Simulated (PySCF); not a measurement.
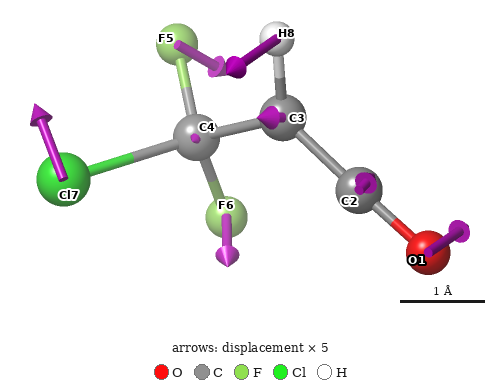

This is a relaxation of C3HClF2O. The starting structure is drawn; purple arrows show the displacements, 5 times their true length. The two geometries are superimposed by the best rigid fit.

A ball-and-stick model, seen at a tilt.

The start comes from GFN2-xTB.

These are results of PySCF, PBE0-D3(BJ)/def2-SVP geometry optimisation, gas phase, not measurements. 

> Describe the change and its energy.

Over 7 geometry steps the energy falls by 0.057 eV. The largest force component goes from 1.4 to 0.018 eV/Å. The atom that moves furthest after the best rigid fit is H8 (0.25 Å). Largest moves by element: H 0.25 Å, O 0.21 Å, Cl 0.21 Å, F 0.20 Å, C 0.09 Å. Some distances before and after: C4–Cl7 1.813 → 1.790 Å, C2–C3 1.301 → 1.321 Å, C3–H8 1.077 → 1.091 Å, C4–F5 1.343 → 1.336 Å. Bond angles that change, for instance: C4–C3–H8 115.8° → 120.1°, C2–C3–C4 124.1° → 121.0°, C3–C4–F6 112.8° → 110.5°.

The PBE0-D3(BJ)/def2-SVP geometry optimisation behind this (8 atoms in its input) took 33 s of wall time on one thread (processor not recorded).
